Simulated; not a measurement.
**The MoSi2N4 monolayer between two gates**

Wanted: Fermi level and gate voltage of the MoSi2N4 monolayer as it is charged.

Method: plane-wave DFT, PBE-D3(BJ), built-in PAW, in the first sound run; inputs show where later runs differ.

### Step 1. Set-up

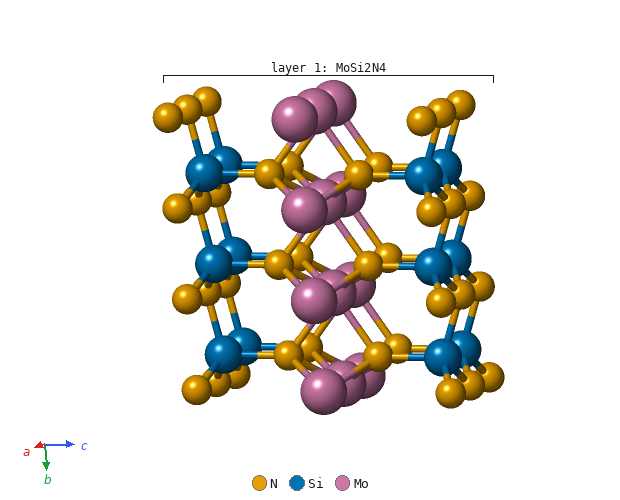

The starting structure, seen from the side, with the c axis across the page (nitrogen orange, silicon blue, molybdenum pink). 2×3×1 cells are drawn. Bonds to atoms that aren't drawn are left out. Some periodic images of atoms are drawn too.

The cell holds 7 atoms: 4 N, 2 Si and 1 Mo. Its edges and angles: a = 2.920 Å, b = 2.920 Å, c = 24.862 Å, α = 90.0°, β = 90.0°, γ = 120.0°. Vacuum lies along c.

As a file:

```xyz
7
Lattice="2.9200 0.0000 0.0000 -1.4600 2.5288 0.0000 0.0000 0.0000 24.8618" Properties=species:S:1:pos:R:3
N     0.0000    0.0000    9.0000
Si    0.0000    1.6859    9.4694
N     0.0000    1.6859   11.2194
Mo    0.0000    0.0000   12.4309
N     0.0000    1.6859   13.6424
Si    0.0000    1.6859   15.3924
N     0.0000    0.0000   15.8618
```

### Step 2. Relaxation

The starting cell is a guess, so the in-plane lattice and the atoms are relaxed first, with the slab cut off from its images along the normal. The program lengthens the vector along the normal by itself, so c and the volume that it reports differ from the typed ones.

Contents of input.yaml:

```yaml
crystal:
  lattice:
    - [2.92, 0.0, 0.0]
    - [-1.46, 2.5287941791, 0.0]
    - [0.0, 0.0, 24.8617906172]
  atoms:
    - { symbol: "N", position: [0.0, 0.0, 0.3620012789] }
    - { symbol: Si, position: [0.3333333333, 0.6666666667, 0.3808829552] }
    - { symbol: "N", position: [0.3333333333, 0.6666666667, 0.4512720927] }
    - { symbol: Mo, position: [0.0, 0.0, 0.5] }
    - { symbol: "N", position: [0.3333333333, 0.6666666667, 0.5487279073] }
    - { symbol: Si, position: [0.3333333333, 0.6666666667, 0.6191170448] }
    - { symbol: "N", position: [0.0, 0.0, 0.6379987211] }
  periodic: [true, true, false]
kpoints:
  mp_grid: { grid: [12, 12, 1] }
hamiltonian:
  xc: pbe
  dispersion: d3bj
scf:
  occupations: { method: fermi_dirac, width: 0.05 }
  convergence: { dr2_threshold: 1.0e-09 }
relax:
  f_tol: 0.004
  max_steps: 90
  cell: {}
output:
  write_potential: true
  write_density: true
  volumetric_format: npy
```

On the command line:

```bash
$ dft run input.yaml --threads 4 --pin off --max-ram 6144MiB --backend cpu --events-out ev --progress --plain --runs-dir out
```

Numbers of over 12 decimals in the logs are rounded to 6 here.

Log:

```text
Warning: crystal.periodic: the lattice vector that does not repeat stood 0.000° off the slab's normal, 24.862 Å along it as the deck builds it. The run solves the slab on a vector along the normal, 37.524 Å long, with every atom where it was (on the deck's vector they left 18.00 Å outside them, and the widest stretch free of ions among them is 1.75 Å). A fractional position that the run reports is one of the run's ce [...]
Warning: relax.cell: scf.convergence.dr2_threshold = 1e-9 eV is looser than the 2.46201477969e-10 eV advised for a relaxation that steers and ends on the stress (1e-10 eV for each atom of the cell: 7, times the square of relax.cell.stress_2d_tol = 0.05 N/m over 16.9 Å (the atoms' height at the walk's start and 5 Å past either face), 2.965e-2 GPa, over a crystal's default 0.05). What an SCF threshold leaves in a stress goes as its square root, and in the free energy as the threshold itself, and one threshold admits the most on a small cell: [figures from the program's tests cut] Set scf.convergence.dr2_threshold to 2.46201477969e-10 eV or tighter. [rest of the remark cut]
crystal.periodic: the lattice vector that does not repeat stood 0.000° off the slab's normal, 24.862 Å along it as the deck builds it. The run solves the slab on a vector along the normal, 37.524 Å long, with every atom where it was (on the deck's vector they left 18.00 Å outside them, and the widest stretch free of ions among them is 1.75 Å). A fractional position that the run reports is one of the run's cell, which [...]
Engine: dft, aarch64-unknown-linux-gnu
Pseudopotentials: kind: paw
Pseudopotential: N, paw, valence charge 5, recommended cutoff 420 eV (normal), N.paw
Pseudopotential: Si, paw, valence charge 4, recommended cutoff 420 eV (normal), Si.paw
Pseudopotential: Mo, paw, valence charge 14, recommended cutoff 420 eV (normal), Mo.paw
Functional definition: PBE
  parameter kappa = 0.804
  parameter beta = 0.066725
  exchange = pbe_x(kappa = kappa, mu = beta*pi^2/3)
  correlation = pbe_c(beta = beta)
Crystal: 7 atoms, lattice volume = 277.077 Å³
Basis set: ecut = 420 eV, 5357 PW (Γ), exchange–correlation on 40×40×512 points (8 copies of the dense FFT grid, shifted against one another)
Bands: 28, of which v1, the nominal top of the filled ones, is band 21 counted from 1 (20 counted from 0)
Symmetry: 12 space group operations
Space group: P-6m2 (ITA 187), of the structure as read, at distance tolerance 6.5e-5 Å
k-points: 19 of 144 (time reversal used)
Non-local potential: N, projectors of the file, l = 0: 2, l = 1: 2, l = 2: 1
Non-local potential: Si, projectors of the file, l = 0: 2, l = 1: 2, l = 2: 2
Non-local potential: Mo, projectors of the file, l = 0: 3, l = 1: 2, l = 2: 2, l = 3: 1
PAW form: soft (Blöchl's): semilocal exchange-correlation on the pseudo side does not see the compensation charge
PAW one-centre angular grid: N, 110 points (default); XC on 64 Gauss nodes
PAW one-centre angular grid: Si, 110 points (default); XC on 64 Gauss nodes
PAW one-centre angular grid: Mo, 590 points (default); XC on 64 Gauss nodes
Initial density: superposition of atomic densities (neutral atoms: chi_scale 0, normalization atom), corrected by the library's trained network
Initial wavefunctions: pseudopotential atomic-orbital guess
Functional: x = pbe(κ = 0.804, μ = 0.219515), c = pbe(β = 0.066725)
SCF iter   1: F=—  HF=-7771.641151 eV  |F-HF|=—  |Δ(HF+E_count)|=         —  Δρ=3.03e-3  dr2=1.66e-2  ethr=1.77e-3  ⟨swp⟩=13.9  Hψ=4724  notcnv=0  defer=2
preconditioner: auto → Resta (q_TF=auto, 1.992 Å⁻¹)  ε∞=2.2  [insulator: Δε(μ)=1.559 eV  Ē_g=11.790 eV  σ=0.050 eV  W_gap=1.00  n_scr=22 (ndim 8)  ℏωp=13.0 eV  f_vac=0.726  D(μ)=0.00/eV (n_scr^D=0)  ε∞_Penn≈2.2  vacuum switching on, ρ_ref=1.0e-2 e/Å³]
SCF iter   2: F=—  HF=-7771.645122 eV  |F-HF|=—  |Δ(HF+E_count)|=   3.97e-3  Δρ=1.65e-3  dr2=3.94e-3  ethr=3.95e-5  ⟨swp⟩=3.9  Hψ=1686  notcnv=0  defer=32
SCF iter   3: F=—  HF=-7771.647651 eV  |F-HF|=—  |Δ(HF+E_count)|=   2.53e-3  Δρ=8.79e-4  dr2=2.77e-3  ethr=9.37e-6  ⟨swp⟩=3.2  Hψ=1054  notcnv=0  defer=32
SCF iter   4: F=—  HF=-7771.647921 eV  |F-HF|=—  |Δ(HF+E_count)|=   2.70e-4  Δρ=2.45e-4  dr2=2.01e-4  ethr=6.60e-6  ⟨swp⟩=3.1  Hψ=899  notcnv=0  defer=32
SCF iter   5: F=—  HF=-7771.647900 eV  |F-HF|=—  |Δ(HF+E_count)|=   2.05e-5  Δρ=7.33e-5  dr2=1.76e-5  ethr=4.78e-7  ⟨swp⟩=3.3  Hψ=1171  notcnv=0  defer=32
SCF iter   6: F=—  HF=-7771.647821 eV  |F-HF|=—  |Δ(HF+E_count)|=   7.92e-5  Δρ=3.41e-5  dr2=2.29e-6  ethr=4.19e-8  ⟨swp⟩=3.3  Hψ=1075  notcnv=0  defer=32
SCF iter   7: F=—  HF=-7771.647979 eV  |F-HF|=—  |Δ(HF+E_count)|=   1.58e-4  Δρ=5.69e-6  dr2=8.52e-8  ethr=5.45e-9  ⟨swp⟩=3.3  Hψ=1107  notcnv=0  defer=32
SCF iter   8: F=—  HF=-7771.647979 eV  |F-HF|=—  |Δ(HF+E_count)|=   3.34e-8  Δρ=1.72e-6  dr2=4.65e-9  ethr=2.03e-10  ⟨swp⟩=3.5  Hψ=1186  notcnv=0  defer=32
SCF iter   9: F=-7771.647979 eV  HF=-7771.647979 eV  |F-HF|=3.64e-10  |Δ(HF+E_count)|=   1.12e-8  Δρ=5.02e-7  dr2=7.41e-10  ethr=2.38e-12  ⟨swp⟩=13.7  Hψ=4879  notcnv=0
SCF 1 converged in 9 iterations: F = -7771.647979 eV  dr2 = 7.41e-10
  greatest PAW one-centre occupation: 0.998 electrons in one spin orbital (limit 2), on the Mo atom at site 3 (counted from 0), in its partial waves of l = 0
relax step   1: F+E_penalty+E_count = -7771.64797906 eV  Δ(F+E_penalty+E_count) = +0.000e0 eV  max|allowed force component| = 7.170e-1 eV/Å  Δτ_max = 0.0000 Å  P = -4.767 N/m  Ω = 277.077 Å³  fix = [c, alpha, beta]  reactions: c -0.000 N/m  (9 SCF iters, accepted)
Crystal: 7 atoms, lattice volume = 270.349 Å³
Basis set: ecut = 420 eV, 5273 PW (Γ), exchange–correlation on 40×40×512 points (8 copies of the dense FFT grid, shifted against one another)
Initial density: handed on by an earlier stage of this run
Initial wavefunctions: those handed on with the density
iter 1 solved again at ethr=6.38e-4 eV; its pass at ethr=3.10e-3 eV (dr2=2.68e-1 eV) is discarded
SCF iter   1: F=—  HF=-7771.805516 eV  |F-HF|=—  |Δ(HF+E_count)|=         —  Δρ=9.48e-3  dr2=2.61e-1  ethr=6.38e-4  ⟨swp⟩=2.2  Hψ=4857  notcnv=0
preconditioner: auto → Resta (q_TF=auto, 2.000 Å⁻¹)  ε∞=2.2  [insulator: Δε(μ)=2.266 eV  Ē_g=11.822 eV  σ=0.050 eV  W_gap=1.00  n_scr=22 (ndim 8)  ℏωp=13.2 eV  f_vac=0.719  D(μ)=0.00/eV (n_scr^D=0)  ε∞_Penn≈2.2  vacuum switching on, ρ_ref=1.0e-2 e/Å³]
SCF iter   2: F=—  HF=-7771.757523 eV  |F-HF|=—  |Δ(HF+E_count)|=   4.80e-2  Δρ=4.31e-3  dr2=5.06e-2  ethr=6.20e-4  ⟨swp⟩=4.2  Hψ=1093  notcnv=0  defer=3
[...]
SCF iter   8: F=-7771.755370 eV  HF=-7771.755370 eV  |F-HF|=3.93e-10  |Δ(HF+E_count)|=   1.96e-8  Δρ=6.11e-7  dr2=8.58e-10  ethr=2.38e-12  ⟨swp⟩=12.3  Hψ=5495  notcnv=0
SCF 3 converged in 8 iterations: F = -7771.755370 eV  dr2 = 8.58e-10
relax step   3: F+E_penalty+E_count = -7771.75537007 eV  Δ(F+E_penalty+E_count) = -7.441e-3 eV  max|allowed force component| = 1.271e-1 eV/Å  Δτ_max = 0.0158 Å  P = -0.053 N/m  Ω = 270.834 Å³  energy of the carried Pulay correction = +4.937e-3 eV  fix = [c, alpha, beta]  reactions: c -0.000 N/m  (8 SCF iters, accepted)
[...]
relax step   4: F+E_penalty+E_count = -7771.75600517 eV  Δ(F+E_penalty+E_count) = -6.351e-4 eV  max|allowed force component| = 5.941e-2 eV/Å  Δτ_max = 0.0057 Å  P = -0.384 N/m  Ω = 270.939 Å³  energy of the carried Pulay correction = +4.853e-3 eV  fix = [c, alpha, beta]  reactions: c -0.000 N/m  (8 SCF iters, accepted)
[...]
relax step   5: F+E_penalty+E_count = -7771.75635702 eV  Δ(F+E_penalty+E_count) = -3.519e-4 eV  max|allowed force component| = 9.546e-4 eV/Å  Δτ_max = 0.0009 Å  P = +0.051 N/m  Ω = 270.693 Å³  energy of the carried Pulay correction = +5.050e-3 eV  fix = [c, alpha, beta]  reactions: c +0.000 N/m  (7 SCF iters, accepted)
[...]
relax step   6: F+E_penalty+E_count = -7771.75633229 eV  Δ(F+E_penalty+E_count) = +2.473e-5 eV  max|allowed force component| = 3.599e-4 eV/Å  Δτ_max = 0.0000 Å  P = +0.003 N/m  Ω = 270.725 Å³  energy of the carried Pulay correction = +5.024e-3 eV  fix = [c, alpha, beta]  reactions: c +0.000 N/m  (5 SCF iters, accepted)
[...]
relax step   7: F+E_penalty+E_count = -7771.75193979 eV  Δ(F+E_penalty+E_count) = +4.392e-3 eV  max|allowed force component| = 5.812e-4 eV/Å  Δτ_max = 0.0000 Å  P = -0.119 N/m  Ω = 270.725 Å³  fix = [c, alpha, beta]  reactions: c -0.000 N/m  stress off target by 1.19e-1 N/m on what of the cell is left free  SCF on the basis re-selected at this cell (its energy is not comparable with the rows above)  (5 SCF iters)
[...]
relax step   8: F+E_penalty+E_count = -7771.75201935 eV  Δ(F+E_penalty+E_count) = -7.955e-5 eV  max|allowed force component| = 1.792e-4 eV/Å  Δτ_max = 0.0003 Å  P = -0.001 N/m  Ω = 270.637 Å³  energy of the carried Pulay correction = +7.078e-5 eV  fix = [c, alpha, beta]  reactions: c -0.000 N/m  (6 SCF iters, accepted)
iter 1 solved again at ethr=1.87e-7 eV; its pass at ethr=3.10e-3 eV (dr2=7.84e-5 eV) is discarded
SCF iter   1: F=—  HF=-7771.751931 eV  |F-HF|=—  |Δ(HF+E_count)|=         —  Δρ=2.05e-6  dr2=5.11e-9  ethr=1.87e-7  ⟨swp⟩=6.9  Hψ=7921  notcnv=0
eigensolver tolerance schedule: the retry pair's looser diagonalisation over-reported the residual by 15326.78 of it (diagonalisation noise at 11.89 of the residual, at the tolerance the schedule requests for it); recorded, not acted on — ethr = c·dr2/N_el stays at c = 1.0e-1
preconditioner: auto → Resta (q_TF=auto, 2.000 Å⁻¹)  ε∞=2.2  [insulator: Δε(μ)=2.040 eV  Ē_g=11.821 eV  σ=0.050 eV  W_gap=1.00  n_scr=22 (ndim 8)  ℏωp=13.2 eV  f_vac=0.723  D(μ)=0.00/eV (n_scr^D=0)  ε∞_Penn≈2.2  vacuum switching on, ρ_ref=1.0e-2 e/Å³]
SCF iter   2: F=—  HF=-7771.751955 eV  |F-HF|=—  |Δ(HF+E_count)|=   2.36e-5  Δρ=1.25e-6  dr2=4.36e-9  ethr=1.22e-11  ⟨swp⟩=7.1  Hψ=2513  notcnv=0
SCF iter   3: F=-7771.751955 eV  HF=-7771.751955 eV  |F-HF|=2.13e-10  |Δ(HF+E_count)|=  5.24e-10  Δρ=7.42e-7  dr2=7.54e-10  ethr=2.38e-12  ⟨swp⟩=19.8  Hψ=5892  notcnv=0
SCF 9 converged in 3 iterations: F = -7771.751955 eV  dr2 = 7.54e-10
relax step   9: F+E_penalty+E_count = -7771.75195457 eV  Δ(F+E_penalty+E_count) = +6.478e-5 eV  max|allowed force component| = 1.615e-4 eV/Å  Δτ_max = 0.0000 Å  P = -0.002 N/m  Ω = 270.637 Å³  fix = [c, alpha, beta]  reactions: c -0.000 N/m  stress off target by 1.87e-3 N/m on what of the cell is left free  SCF on the basis re-selected at this cell (its energy is not comparable with the rows above)  (3 SCF iters)
basis re-selected at this cell: Δ(F+E_penalty+E_count) = +6.478e-5 eV, ΔP = -0.001 N/m vs the last step (what re-selecting the basis moved, of the pressure what is left beyond the Pulay correction that the steps carried, after the strain that the cell walked since its last selection, with what the two solves' SCF thresholds leave and, on support functions, any second-order correction that the steps lacked; it is no m [...]
WARN: The output density's exchange-correlation potential varies sharply where the density is thin. Do not read a vacuum level from v_tot or v_xc, or from such a field of the output density. On a cell that repeats whose density bears no net charge and no dipole along the vacuum's axis use v_es (v_loc + v_h of the components); under efield.dipole_correction with no amplitude use v_es + v_field, which holds any externa [...]
SCF converged after 3 iterations
Free energy (F): -7771.751955 eV
Harris-Foulkes:  -7771.751955 eV  (|F-HF|=2.13e-10)
Internal energy: -7771.751955 eV  (E = F + TS)
E sigma→0 (E₀):  -7771.751955 eV
Fermi energy:    -4.523363 eV
--- Per-component energies (eV) ---
  E_band       = -815.446283
  E_kinetic    = 1065.312946
  E_local      = -151170.630828  (includes V_loc(G=0)·N_el)
  E_nonlocal   = 371.675193
  E_hartree    = 74889.830388
  E_xc         = -539.917185
  E_vxc        = -635.808665  (∫ρ·V_xc dr)
  E_paw        = -4736.428670  (= ΣΔE_a)
  E_vpaw       = -225.652694  (= ΣTr[D̂ρ^β])
  E_aug_tail   = 0.000471  (compensation charges beyond the density's cutoff)
  E_ewald      = 72350.255689
  E_disp       = -1.849958  (pairwise vdW)
  E_smearing   = -0.000000  (= −TS)
  E_closure    = 0.000000  (closes the sum)
  Σ components = -7771.751955   (vs F -7771.751955, Δ=0.00e0)
--- Forces (eV/Å), atoms counted from 1 ---
  atom   1  N      0.00000000     0.00000000    -0.00015393
  atom   2  Si     0.00000000    -0.00000000    -0.00009653
  atom   3  N      0.00000000     0.00000000     0.00016152
  atom   4  Mo     0.00000000     0.00000000     0.00000000
  atom   5  N      0.00000000     0.00000000    -0.00016152
  atom   6  Si     0.00000000    -0.00000000     0.00009653
  atom   7  N      0.00000000     0.00000000     0.00015393
  max |Σ_I F_I| component: 6.66e-16 eV/Å
--- 2D stress c σ (N/m, compression-positive) ---
       -0.001866       0.000000       0.000000
       -0.000000      -0.001866       0.000000
        0.000000       0.000000      -0.000000
  P = ½ c Tr σ = -0.0019 N/m
--- Band table (eV; the first three rows and the last of 19) ---
  k-point 0: bands = [... 17 lower, -7.8457, -7.8457, -7.7853, -5.5449, -2.5637, -2.5637, -2.2638, -2.2638, ... 3 higher]
  k-point 1: bands = [... 17 lower, -8.1177, -7.9905, -7.5522, -5.6267, -2.7391, -2.5914, -2.3725, -2.0704, ... 3 higher]
  k-point 2: bands = [... 17 lower, -8.3704, -8.3445, -7.5920, -6.0012, -2.8405, -2.6474, -2.3489, -1.6014, ... 3 higher]
  k-point 18: bands = [... 17 lower, -9.5095, -7.5650, -6.8515, -5.8948, -3.5049, -2.1879, -1.3539, -0.3333, ... 3 higher]
  ° read free of the cell's end (the report's vacuum.weakly_bound_levels)
--- Relaxed structure (7 steps of the walk, 7 accepted, 2 SCFs on fresh bases) ---
  F+E_penalty+E_count = -7771.75195457 eV   max|allowed force component| = 1.615e-4 eV/Å   (the final SCF, on the basis selected at the relaxed cell)
  cell:  # Å, volume = 270.6369 Å³
    - [2.885865, -1.8948605530616247e-18, 0]
    - [-1.442933, 2.499233, 0]
    - [0, 0, 37.523581]
  atoms:
    - { symbol: N, position: [-2.5810643945747272e-17, -5.2867763092774866e-18, 0.237228] }
    - { symbol: Si, position: [0.333333, 0.666667, 0.251226] }
    - { symbol: N, position: [0.333333, 0.666667, 0.297886] }
    - { symbol: Mo, position: [-2.6433881536693956e-17, -5.286776309277511e-18, 0.331282] }
    - { symbol: N, position: [0.333333, 0.666667, 0.364679] }
    - { symbol: Si, position: [0.333333, 0.666667, 0.411338] }
    - { symbol: N, position: [-2.705711912764063e-17, -5.286776309277486e-18, 0.425336] }
```

The job ended after 33 s (4 threads of Arm Neoverse V2, shared host; peak memory 0.59 GiB; 2.1 min of CPU time).

The steps of the relaxation:

```csv
step,energy less that of the first step (eV),largest force component (eV/Å),volume (Å³)
1,0.0000,0.7170,277.08
2,-0.0999,0.3432,270.35
3,-0.1074,0.1271,270.83
4,-0.1080,0.0594,270.94
5,-0.1084,0.0010,270.69
6,-0.1084,0.0004,270.73
7*,-0.1040,0.0006,270.73
8,-0.1040,0.0002,270.64
9*,-0.1040,0.0002,270.64
```

Relaxation steps marked * repeat the geometry before them on a plane-wave basis chosen anew for their cell, so energy and pressure can jump there.

The run keeps the 12 symmetry operations that it works with, so distortions that break them were not tested.

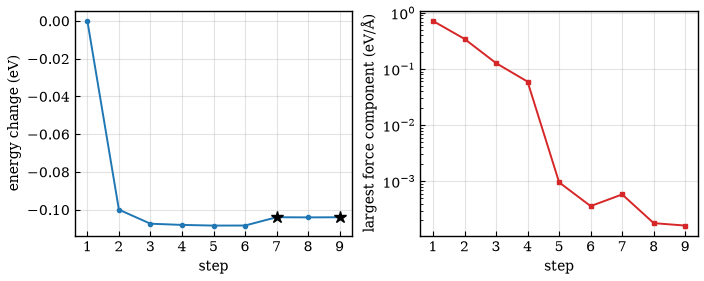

Energy and largest force along the relaxation. Stars mark steps on a basis chosen anew.

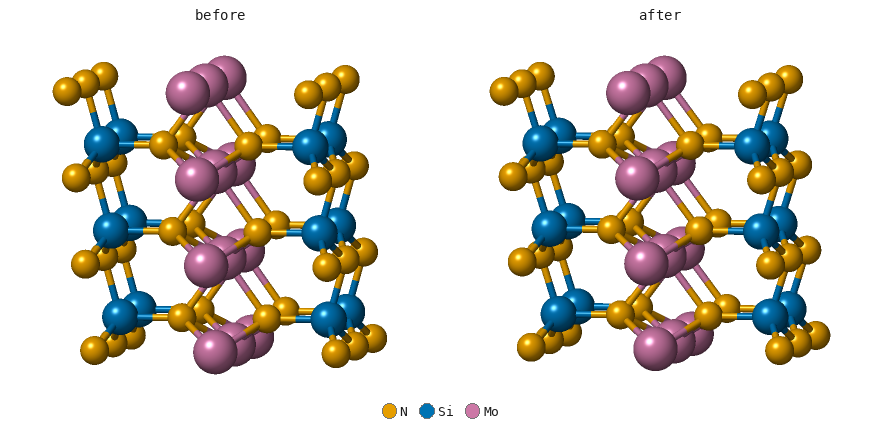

Before and after, at one scale. Bonds to atoms that aren't drawn are left out.

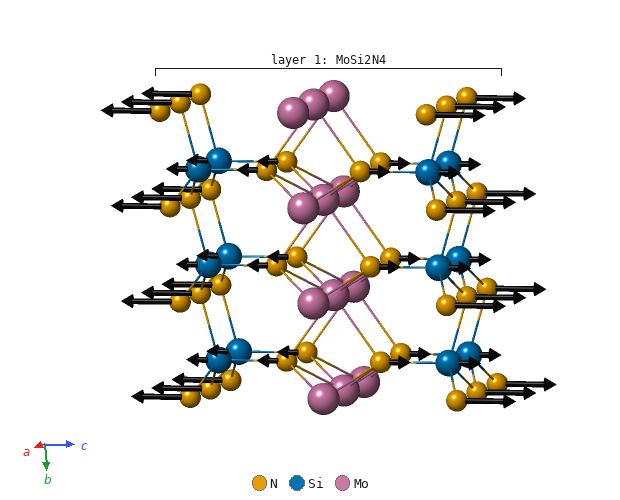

Displacements in the relaxation, exaggerated, measured against the changing cell; the longest in the cell stands for 0.10 Å. Bonds to atoms that aren't drawn are left out. 2×3×1 cells are drawn. Some periodic images of atoms are drawn too.

```csv
cell as run,before,after,change
a (Å),2.920,2.886,-1.2 %
b (Å),2.920,2.886,-1.2 %
```

The atoms that moved most (Å, along periodic axes as changes of fractional coordinates times the final cell, across vacuum about the mean position):

```csv
atom,dx,dy,dz,length
N7,0.000,0.000,0.098,0.098
N1,0.000,0.000,-0.098,0.098
Si2,0.000,0.000,-0.043,0.043
Si6,0.000,0.000,0.043,0.043
N3,0.000,0.000,-0.042,0.042
N5,0.000,0.000,0.042,0.042
```

The relaxed structure:

```xyz
7
Lattice="2.8859 0.0000 0.0000 -1.4429 2.4992 0.0000 0.0000 0.0000 37.5236" Properties=species:S:1:pos:R:3
N     0.0000    0.0000    8.9016
Si    0.0000    1.6662    9.4269
N     0.0000    1.6662   11.1777
Mo    0.0000    0.0000   12.4309
N     0.0000    1.6662   13.6841
Si    0.0000    1.6662   15.4349
N     0.0000    0.0000   15.9601
```

Numbers from this step:

```yaml
gap_on_the_k_mesh: 2.040 eV
```

The lattice constant a goes from 2.920 to 2.886 Å.

(Continued in part 2 of 4.)

[Logs are printed without paths, hosts, clocks, repeated set-up lines and the standing remarks that a program may print on its own settings, such as how far it seeks lower states.]

[Hosts, paths, dates, database ids (printed as entryN), source tags and the programs' standing remarks are cut or masked in the printed files.]

[Maps of the electrostatic potential energy from the program leave out the sawtooth potential of an applied field or a dipole correction, so their vacuum need not be flat; planar profiles and work functions include it.]
